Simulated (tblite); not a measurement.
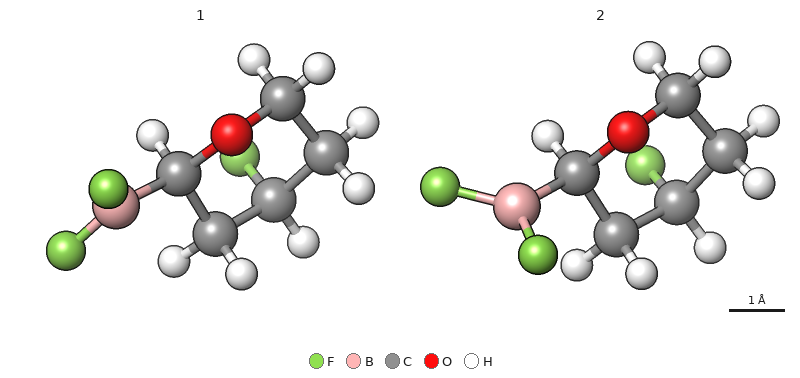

Two geometries of C$_{5}$H$_{8}$BF$_{3}$O, drawn at one scale. One is the start of a relaxation, the other its converged end. A ball-and-stick model, seen at a tilt.

All numbers below come from GFN2-xTB geometry optimisation, gas phase (tblite 0.8.0). 

**Which one is relaxed?**

Structure 1 is the relaxed one. An F atom moves most after the best rigid fit: 1.34 Å. By element the largest moves are F 1.34 Å, H 0.24 Å, C 0.12 Å, O 0.09 Å, B 0.05 Å. Some distances before and after: B–F 1.455 → 1.308 Å, C–H 1.117 → 1.090 Å, C–O 1.432 → 1.418 Å, C–C 1.532 → 1.546 Å. Bond angles that change, for instance: C–C–H 110.9° → 106.3°, F–B–F 118.8° → 114.4°, F–B–C 120.6° → 124.7°. Among other motions, torsion angles change about B–C by about 70°. The energy falls by 0.826 eV in 112 geometry steps.

Time and hardware: the GFN2-xTB geometry optimisation behind this (18 atoms in its input) took 1.3 s (wall time) on one thread of Arm Neoverse N1, with a peak memory of 0.18 GiB. The host was shared with other jobs, which can slow a run.
